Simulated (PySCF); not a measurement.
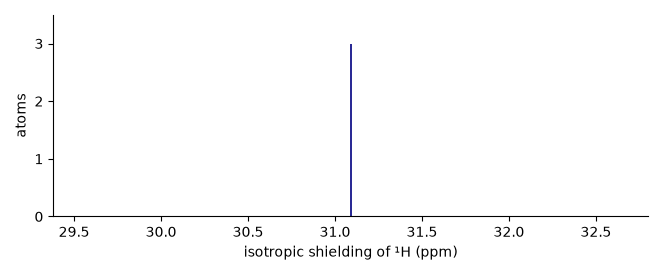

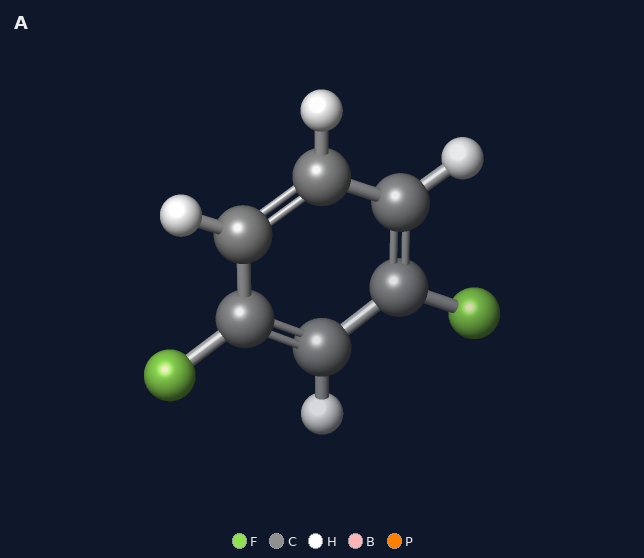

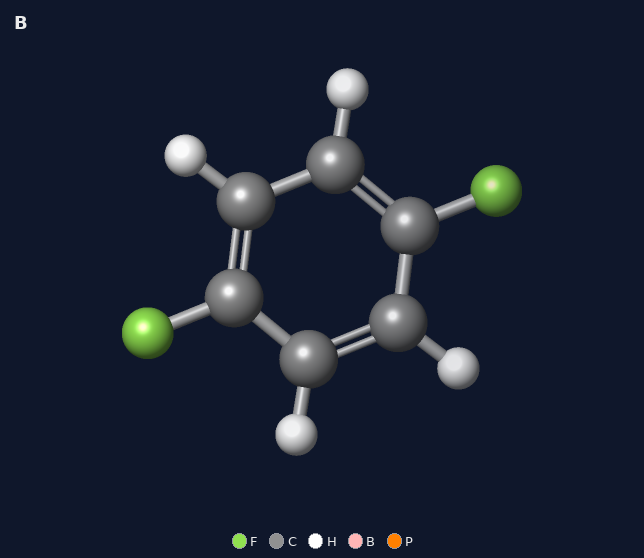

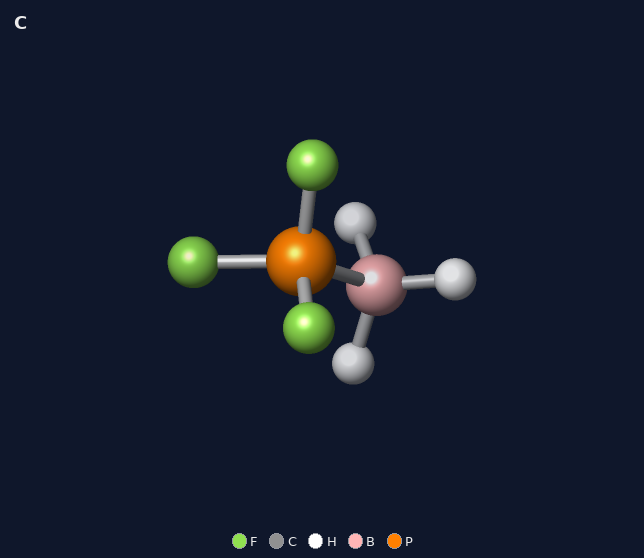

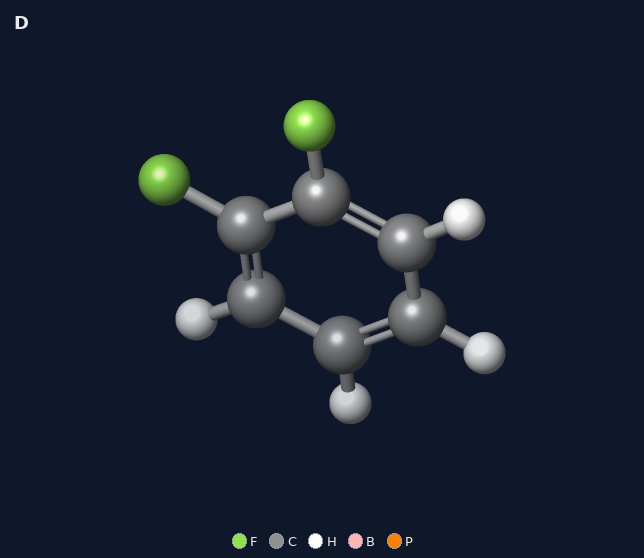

The sticks are computed shieldings of one of the molecules, for one fixed geometry (PBE0-D3(BJ)/def2-TZVP) with near-equal lines merged to their mean. Low shielding means a high chemical shift. Method: GIAO WP04/pcSseg-2 NMR shielding, non-relativistic, IEF-PCM chloroform (PySCF 2.14.0).

### Match the spectrum to a structure.

C, `[BH3-][P+](F)(F)F`. Its 3 H atoms give lines at 31.09 (3 atoms) ppm.

Cost: 4 timed runs behind this (WP04/pcSseg-2 NMR shielding; inputs of 8 to 12 atoms) took 10 to 65 s of wall time each, on 2 threads of various AMD EPYC and Intel Xeon processors. The hosts were shared, so the times are rough.
